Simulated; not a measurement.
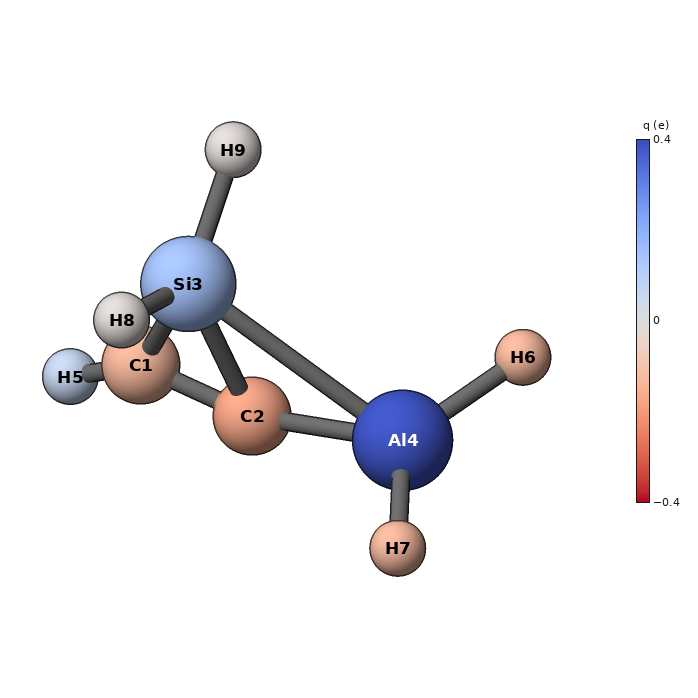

Atoms are coloured by their Mulliken charges. Computed geometry: PBE-D4/def2-SVP optimisation. No frequency run is at hand to confirm it as a minimum. Level of theory: RKS PBE-D4/def2-SVP.

**Which atom carries the highest charge (most positive or least negative)?**

Al4 (0.38 e).

**And the lowest?**

C2 (−0.17 e).

Give the Mulliken charges atom by atom.

```json
{"atom": "C1", "value (e)": "−0.13"}
{"atom": "C2", "value (e)": "−0.17"}
{"atom": "Si3", "value (e)": "0.14"}
{"atom": "Al4", "value (e)": "0.38"}
{"atom": "H5", "value (e)": "0.06"}
{"atom": "H6", "value (e)": "−0.13"}
{"atom": "H7", "value (e)": "−0.13"}
{"atom": "H8", "value (e)": "−0.01"}
{"atom": "H9", "value (e)": "−0.01"}
```

Mulliken values depend strongly on the basis set and can even reverse the polarity of a bond.

Run time: the run behind this (9 atoms in its input) needed 26 s on 2 threads of Intel Xeon Platinum 8559C. Command: `dft run in.yaml --threads 2 --pin off --events-out ev --progress --plain --max-ram 4352MiB`. The host was shared, and the program was a development build.
